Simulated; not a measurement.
**One crystal, many levels of theory: ZrSe2 (2H monolayer)**

Aim: the gap of ZrSe2 (2H monolayer) at several levels of theory on one structure, with the time that each takes.

Method: density functionals, hybrids and G0W0, plane waves, PAW.

## (1) Starting point

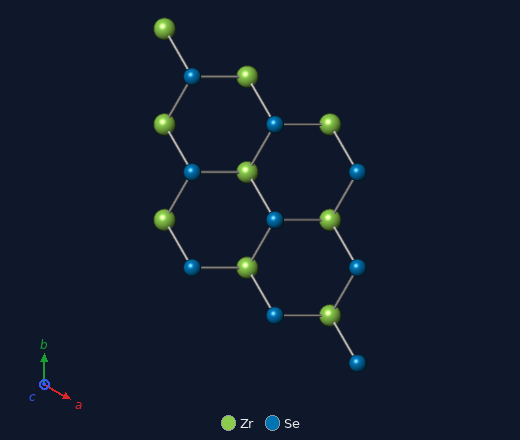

The starting structure, seen from above (zirconium green, selenium blue). 3×3×1 cells are drawn.

The cell holds 3 atoms: 1 Zr and 2 Se. Its edges and angles: a = 3.706 Å, b = 3.706 Å, c = 29.900 Å, α = 90.0°, β = 90.0°, γ = 120.0°. Vacuum lies along c.

The structure was relaxed with PBE. The runs that relaxed it are not among those shown. The Coulomb interaction is cut off across the vacuum.

## (2) PBE on the 6×6×1 mesh

Levels along a band path, at the cheap level, show where the edges lie and whether the meshes to come will hold them.

This step: DFT, PBE, plane waves, PAW; PAW set soft_1.

input.yaml

```yaml
crystal:
  lattice:
    - [3.706453634, 0.0, 0.0]
    - [-1.853226817, 3.209883005, 0.0]
    - [0.0, 0.0, 29.9]
  atoms:
    - { symbol: Zr, position: [0.3333333333, 0.6666666667, 0.5] }
    - { symbol: Se, position: [0.6666666667, 0.3333333333, 0.5564375631] }
    - { symbol: Se, position: [0.6666666667, 0.3333333333, 0.4435624369] }
  periodic: [true, true, false]
kpoints:
  mp_grid: { grid: [6, 6, 1] }
  band_path:
    path:
      - [0, 0, 0]
      - [0.5, 0, 0]
      - [0.3333333333333, 0.3333333333333, 0]
      - [0, 0, 0]
    npoints: 10
hamiltonian:
  xc: pbe
  pseudopotentials: { kind: paw, paw: { folder: soft_1 } }
scf:
  occupations: { method: fermi_dirac, width: 0.02 }
  n_extra_bands: 5
output:
  eigenvalues: true
  forces: true
  stress: true
  write_density: true
  write_potential: true
  elf: true
  volumetric_format: npy
```

Run with:

```console
> dft run input.yaml --threads 4 --pin off --max-ram 17510MiB --backend cpu --events-out ev --progress --plain --runs-dir out
```

Numbers of over 12 decimals in the logs are rounded to 6 here.

What it wrote:

```text
scf.n_extra_bands = 5 over 22 filled bands (N_el = 44.0): the run solves 27 bands
Engine: dft, aarch64-unknown-linux-gnu
Pseudopotentials: kind: paw
Pseudopotential: Zr, paw, valence charge 12, recommended cutoff 420 eV (normal), soft_1/Zr.paw
Pseudopotential: Se, paw, valence charge 16, recommended cutoff 420 eV (normal), soft_1/Se.paw
Functional definition: PBE
  parameter kappa = 0.804
  parameter beta = 0.066725
  exchange = pbe_x(kappa = kappa, mu = beta*pi^2/3)
  correlation = pbe_c(beta = beta)
Crystal: 3 atoms, lattice volume = 355.729 Å³
Basis set: ecut = 420 eV, 6999 PW (Γ), exchange–correlation on 50×50×400 points (8 copies of the dense FFT grid, shifted against one another)
Bands: 27, of which v1, the nominal top of the filled ones, is band 22 counted from 1 (21 counted from 0)
Symmetry: 12 space group operations
Space group: P-6m2 (ITA 187), of the structure as read, at distance tolerance 7.1e-5 Å
k-points: 7 of 36 (time reversal used)
Non-local potential: Zr, projectors of the file, l = 0: 3, l = 1: 2, l = 2: 2, l = 3: 1
Non-local potential: Se, projectors of the file, l = 0: 2, l = 1: 2, l = 2: 3, l = 3: 1
PAW form: soft (Blöchl's): semilocal exchange-correlation on the pseudo side does not see the compensation charge
PAW one-centre angular grid: Zr, 590 points (default); XC on 64 Gauss nodes
PAW one-centre angular grid: Se, 590 points (default); XC on 64 Gauss nodes
Initial density: superposition of atomic densities (neutral atoms: chi_scale 0, normalization atom)
Initial wavefunctions: pseudopotential atomic-orbital guess
Functional: x = pbe(κ = 0.804, μ = 0.219515), c = pbe(β = 0.066725)
SCF iter   1: F=—  HF=-15126.159667 eV  |F-HF|=—  |Δ(HF+E_count)|=         —  Δρ=1.80e-2  dr2=1.83e0  ethr=3.10e-3  ⟨swp⟩=13.3  Hψ=1179  notcnv=0
preconditioner: auto → Resta (q_TF=auto, 1.926 Å⁻¹)  ε∞=1.9  [insulator: Δε(μ)=1.320 eV  Ē_g=8.153 eV  σ=0.020 eV  W_gap=1.00  n_scr=18 (ndim 8)  ℏωp=7.9 eV  f_vac=0.757  D(μ)=0.00/eV (n_scr^D=0)  ε∞_Penn≈1.9  vacuum switching on, ρ_ref=4.8e-3 e/Å³]
SCF iter   2: F=—  HF=-15125.758272 eV  |F-HF|=—  |Δ(HF+E_count)|=   4.01e-1  Δρ=8.85e-3  dr2=5.69e-1  ethr=3.10e-3  ⟨swp⟩=4.0  Hψ=420  notcnv=0  defer=7
SCF iter   3: F=—  HF=-15125.707190 eV  |F-HF|=—  |Δ(HF+E_count)|=   5.11e-2  Δρ=5.61e-3  dr2=2.37e-1  ethr=1.29e-3  ⟨swp⟩=3.6  Hψ=339  notcnv=0  defer=7
SCF iter   4: F=—  HF=-15125.674841 eV  |F-HF|=—  |Δ(HF+E_count)|=   3.23e-2  Δρ=1.93e-3  dr2=1.03e-2  ethr=5.38e-4  ⟨swp⟩=3.4  Hψ=356  notcnv=0  defer=6
SCF iter   5: F=—  HF=-15125.675067 eV  |F-HF|=—  |Δ(HF+E_count)|=   2.25e-4  Δρ=2.61e-4  dr2=4.30e-4  ethr=2.34e-5  ⟨swp⟩=3.3  Hψ=366  notcnv=0  defer=6
SCF iter   6: F=—  HF=-15125.675139 eV  |F-HF|=—  |Δ(HF+E_count)|=   7.20e-5  Δρ=1.07e-4  dr2=2.19e-5  ethr=9.78e-7  ⟨swp⟩=3.3  Hψ=371  notcnv=0  defer=6
SCF iter   7: F=—  HF=-15125.675162 eV  |F-HF|=—  |Δ(HF+E_count)|=   2.34e-5  Δρ=1.63e-5  dr2=1.42e-6  ethr=4.97e-8  ⟨swp⟩=4.1  Hψ=479  notcnv=0  defer=6
SCF iter   8: F=-15125.675162 eV  HF=-15125.675162 eV  |F-HF|=2.72e-9  |Δ(HF+E_count)|=   2.68e-7  Δρ=5.91e-6  dr2=7.56e-8  ethr=2.27e-10  ⟨swp⟩=22.3  Hψ=2007  notcnv=0
SCF 1 converged in 8 iterations: F = -15125.675162 eV  dr2 = 7.56e-8
[...]
NSCF: frozen V_eff on 31 k-points
SCF converged after 8 iterations
Free energy (F): -15125.675162 eV
Harris-Foulkes:  -15125.675162 eV  (|F-HF|=2.72e-9)
Internal energy: -15125.675162 eV  (E = F + TS)
E sigma→0 (E₀):  -15125.675162 eV
Fermi energy:    -5.922476 eV
--- Per-component energies (eV) ---
  E_band       = -1527.628532
  E_kinetic    = 536.747126
  E_local      = -90393.301145  (includes V_loc(G=0)·N_el)
  E_nonlocal   = -635.444972
  E_hartree    = 44899.279281
  E_xc         = -325.373014
  E_vxc        = -364.041743  (∫ρ·V_xc dr)
  E_paw        = -7223.628914  (= ΣΔE_a)
  E_vpaw       = -470.174463  (= ΣTr[D̂ρ^β])
  E_aug_tail   = -0.000765  (compensation charges beyond the density's cutoff)
  E_ewald      = 38016.047242
  E_smearing   = -0.000000  (= −TS)
  E_closure    = -0.000000  (closes the sum)
  Σ components = -15125.675162   (vs F -15125.675162, Δ=0.00e0)
--- Forces (eV/Å), atoms counted from 1 ---
  atom   1  Zr     0.00000000    -0.00000000    -0.00000000
  atom   2  Se     0.00000000    -0.00000000    -0.00069336
  atom   3  Se     0.00000000    -0.00000000     0.00069336
  max |Σ_I F_I| component: 7.63e-17 eV/Å
--- 2D stress c σ (N/m, compression-positive) ---
       -0.002934       0.000000       0.000000
        0.000000      -0.002934       0.000000
        0.000000       0.000000       0.000000
  P = ½ c Tr σ = -0.0029 N/m
--- Band table (eV; the first three rows and the last of 7) ---
  k-point 0: bands = [... 18 lower, -7.4938, -6.6790, -6.6003, -6.6003, -4.2903, -2.7575, -2.7575, -2.6267, ... 1 higher]
  k-point 1: bands = [... 18 lower, -7.5617, -7.2824, -7.0136, -6.3892, -4.7492, -2.8733, -2.8367, -2.8148, ... 1 higher]
  k-point 2: bands = [... 18 lower, -8.6397, -7.6268, -6.8844, -6.6372, -5.4702, -2.9096, -2.6155, -2.2528, ... 1 higher]
  k-point 6: bands = [... 18 lower, -8.7587, -8.5635, -7.7989, -6.9168, -4.8085, -3.5147, -1.8066, -1.7622, ... 1 higher]
```

Wall time 3.9 s (4 threads of Arm Neoverse V2, shared host); peak memory 0.64 GiB.

This step gave:

| Quantity | Value |
| --- | --- |
| filled bands | 22 |
| gap | 0.7959 eV |
| valence top at | k = (0.100, 0.100, 0.000) |
| conduction bottom at | k = (0.400, 0.000, 0.000) |
| least direct gap | 1.096 eV |
| cell height | 29.9 Å |
| thickness between outer atoms | 3.375 Å |
| ionisation potential (top face) | 6.308 eV |
| electron affinity (top face) | 5.512 eV |

The gap is indirect, with the least direct gap 0.30 eV higher.

## (3) PBE+SOC on the 9×9×1 mesh

The many-body steps leave out spin-orbit coupling, so its effect is taken from a two-component run, with twice the bands.

This step: DFT, PBE with spin-orbit coupling, plane waves, PAW; PAW set soft_1.

Changes to input.yaml since step 2:

```diff
@@ -11,3 +11,3 @@
 kpoints:
-  mp_grid: { grid: [6, 6, 1] }
+  mp_grid: { grid: [9, 9, 1] }
   band_path:
@@ -21,6 +21,9 @@
   xc: pbe
-  pseudopotentials: { kind: paw, paw: { folder: soft_1 } }
+  pseudopotentials: { kind: paw_fr, paw: { folder: soft_1 } }
 scf:
   occupations: { method: fermi_dirac, width: 0.02 }
-  n_extra_bands: 5
+  n_extra_bands: 10
+magnetization:
+  noncollinear: true
+  spin_orbit: true
 output:
@@ -29,5 +32 @@
   stress: true
-  write_density: true
-  write_potential: true
-  elf: true
-  volumetric_format: npy
```

What it wrote:

```text
[...]
non-collinear run that drives no moment, with spin-orbit: no starting moment large enough to seed its density (crystal.atoms[].spin), no starting occupations that ask for one, no magnetisation constraint and no magnetic field, so the semilocal B_xc is pinned to zero
Crystal: 3 atoms, lattice volume = 355.729 Å³
Basis set: ecut = 420 eV, 6999 PW (Γ), exchange–correlation on 50×50×400 points (8 copies of the dense FFT grid, shifted against one another)
Bands: 54, of which v1, the nominal top of the filled ones, is band 44 counted from 1 (43 counted from 0)
Symmetry: 12 space group operations + 12 with time reversal
[...]
k-points: 12 of 81 (time reversal used)
Projection manifold: j_resolved (fully-relativistic pseudo-atomic orbitals)
[...]
Fermi energy:    -5.873386 eV
[...]
--- Forces (eV/Å), atoms counted from 1 ---
  atom   1  Zr     0.00000000    -0.00000000    -0.00000000
  atom   2  Se     0.00000000    -0.00000000     0.01033250
  atom   3  Se     0.00000000    -0.00000000    -0.01033250
  max |Σ_I F_I| component: 8.85e-17 eV/Å
--- 2D stress c σ (N/m, compression-positive) ---
       -0.048510       0.000000       0.000000
       -0.000000      -0.048510       0.000000
        0.000000       0.000000       0.000000
  P = ½ c Tr σ = -0.0485 N/m
--- Band table (eV; the first three rows and the last of 12) ---
  k-point 0: bands = [... 40 lower, -6.6616, -6.6616, -6.4896, -6.4896, -4.2798, -4.2798, -2.8258, -2.8258, ... 6 higher]
  k-point 1: bands = [... 40 lower, -6.8016, -6.8016, -6.3552, -6.3552, -4.4855, -4.4855, -2.8956, -2.8956, ... 6 higher]
  k-point 2: bands = [... 40 lower, -7.1585, -7.1585, -6.4521, -6.4521, -5.0369, -5.0369, -2.8881, -2.8881, ... 6 higher]
  k-point 11: bands = [... 40 lower, -7.8915, -7.6930, -6.9172, -6.9065, -4.8614, -4.7367, -3.5119, -3.5017, ... 6 higher]
[key lines of the parts left out:]
SCF converged after 9 iterations
Magnetization: |M| = 0.0000 μB,  M = (+0.0000, +0.0000, +0.0000) μB
Free energy (F): -15126.866641 eV
```

It took 34 s on 4 threads; peak memory 1.7 GiB.

Numbers from this step:

```
filled bands                    : 44
gap                             : 0.7462 eV
valence top at                  : k = (0.111, 0.111, 0.000)
conduction bottom at            : k = (0.400, 0.000, 0.000)
least direct gap                : 1.027 eV
cell height                     : 29.9 Å
thickness between outer atoms   : 3.375 Å
ionisation potential (top face) : 6.249 eV
electron affinity (top face)    : 5.503 eV
```

The gap stands −0.05 eV against PBE.

## (4) HSE06 on the 6×6×1 mesh

HSE06 mixes in a quarter of exact exchange at short range. Exchange couples all pairs of k points, which makes a full band path dear, so levels are read on the mesh and at chosen points.

This step: DFT, HSE06, plane waves, PAW; PAW set soft_1.

input.yaml

```yaml
crystal:
  lattice:
    - [3.706453634, 0.0, 0.0]
    - [-1.853226817, 3.209883005, 0.0]
    - [0.0, 0.0, 29.9]
  atoms:
    - { symbol: Zr, position: [0.3333333333, 0.6666666667, 0.5] }
    - { symbol: Se, position: [0.6666666667, 0.3333333333, 0.5564375631] }
    - { symbol: Se, position: [0.6666666667, 0.3333333333, 0.4435624369] }
  periodic: [true, true, false]
kpoints:
  mp_grid: { grid: [6, 6, 1] }
  band_path:
    path:
      - [0.0, 0.0, 0.0]
      - [0.5, 0.0, 0.0]
      - [0.3333333333, 0.3333333333, 0.0]
      - [0.1, 0.1, 0.0]
      - [0.4, 0.0, 0.0]
      - [0.1666666667, 0.1666666667, 0.0]
    npoints: 1
hamiltonian:
  xc: hse06
  pseudopotentials: { kind: paw, paw: { folder: soft_1 } }
scf:
  occupations: { method: fixed }
  n_extra_bands: 5
  convergence: { dr2_threshold: 1.0e-10 }
output:
  eigenvalues: true
```

What it wrote:

```text
[...]
davidson cushion auto → on  (no smearing: the cushion is to keep the highest requested band from converging to the state above it; pin scf.eigensolver.cushion to override)
Crystal: 3 atoms, lattice volume = 355.729 Å³
Basis set: ecut = 420 eV, 6999 PW (Γ)
Bands: 27, of which v1, the nominal top of the filled ones, is band 22 counted from 1 (21 counted from 0)
Symmetry: 12 space group operations
[...]
k-points: 7 of 36 (time reversal used)
[...]
k-point 0: bands = [... 18 lower, -8.1923, -7.3428, -7.2466, -7.2466, -3.9753, -2.5849, -2.5849, -2.3060, ... 1 higher]
  k-point 1: bands = [... 18 lower, -8.3160, -7.9752, -7.7090, -7.0452, -4.5049, -2.6823, -2.4995, -2.4956, ... 1 higher]
  k-point 2: bands = [... 18 lower, -9.5293, -8.4056, -7.5750, -7.3192, -5.3439, -2.5545, -2.1793, -1.9966, ... 1 higher]
  k-point 6: bands = [... 18 lower, -9.6558, -9.4544, -8.6129, -7.6394, -4.6240, -3.1103, -1.4740, -1.3542, ... 1 higher]
  the weakly bound empty levels are not read free of the cell's end (exact_exchange)
[key lines of the parts left out:]
Free energy (F): -15131.228711 eV
Fermi energy:    -7.044558 eV
```

Elapsed: 84 s, on 4 threads; peak memory 4.9 GiB.

This step gave:

```
gap                             : 1.534 eV
valence top at                  : k = (0.100, 0.100, 0.000)
conduction bottom at            : k = (0.400, 0.000, 0.000)
least direct gap                : 1.933 eV
ionisation potential (top face) : 6.959 eV
electron affinity (top face)    : 5.425 eV
```

The gap stands +0.74 eV against PBE.

## (5) PBE0 on the 6×6×1 mesh

PBE0 differs from HSE06 by long-range exchange, so the pair shows what that tail is worth.

This step: DFT, PBE0, plane waves, PAW; PAW set soft_1.

Changes to input.yaml since step 4:

```diff
@@ -22,3 +22,3 @@
 hamiltonian:
-  xc: hse06
+  xc: pbe0
   pseudopotentials: { kind: paw, paw: { folder: soft_1 } }
@@ -27,3 +27,2 @@
   n_extra_bands: 5
-  convergence: { dr2_threshold: 1.0e-10 }
 output:
```

What it wrote:

```text
[...]
Crystal: 3 atoms, lattice volume = 355.729 Å³
Basis set: ecut = 420 eV, 6999 PW (Γ)
Bands: 27, of which v1, the nominal top of the filled ones, is band 22 counted from 1 (21 counted from 0)
Symmetry: 12 space group operations
[...]
k-points: 7 of 36 (time reversal used)
[...]
k-point 0: bands = [... 18 lower, -8.5769, -7.7118, -7.6006, -7.6006, -3.6100, -2.2375, -2.2375, -1.9288, ... 1 higher]
  k-point 1: bands = [... 18 lower, -8.6994, -8.3533, -8.0760, -7.4045, -4.1449, -2.3389, -2.1282, -2.1268, ... 1 higher]
  k-point 2: bands = [... 18 lower, -9.9323, -8.7903, -7.9357, -7.6912, -5.0053, -2.1855, -1.8057, -1.6397, ... 1 higher]
  k-point 6: bands = [... 18 lower, -10.0656, -9.8490, -9.0042, -8.0222, -4.2587, -2.7386, -1.1110, -0.9772, ... 1 higher]
  the weakly bound empty levels are not read free of the cell's end (exact_exchange)
[key lines of the parts left out:]
Free energy (F): -15130.811599 eV
Fermi energy:    -7.404472 eV
```

It took 83 s on 4 threads; peak memory 4.9 GiB; 5.2 min of CPU time.

This step gave:

| Item | Value |
| --- | --- |
| gap | 2.219 eV |
| valence top at | k = (0.100, 0.100, 0.000) |
| conduction bottom at | k = (0.400, 0.000, 0.000) |
| least direct gap | 2.645 eV |
| ionisation potential (top face) | 7.313 eV |
| electron affinity (top face) | 5.094 eV |

The gap stands +1.42 eV against PBE.

(Part 1 of 2 ends here.)

[Paths, hosts, dates, memory and timing lines, banners, echoed tables and standing remarks are left out of the program output.]

[Logs are printed without paths, hosts, clocks, repeated set-up lines and the standing remarks that a program may print on its own settings, such as how far it seeks lower states.]

[Runs of the session that timed out or met a known fault of the program may be left out.]

[Cells called generated may have been cut or substituted from an entry of the Crystallography Open Database or the Materials Project.]

[Hosts, paths, dates, database ids (printed as entryN), source tags and the programs' standing remarks are cut or masked in the printed files.]
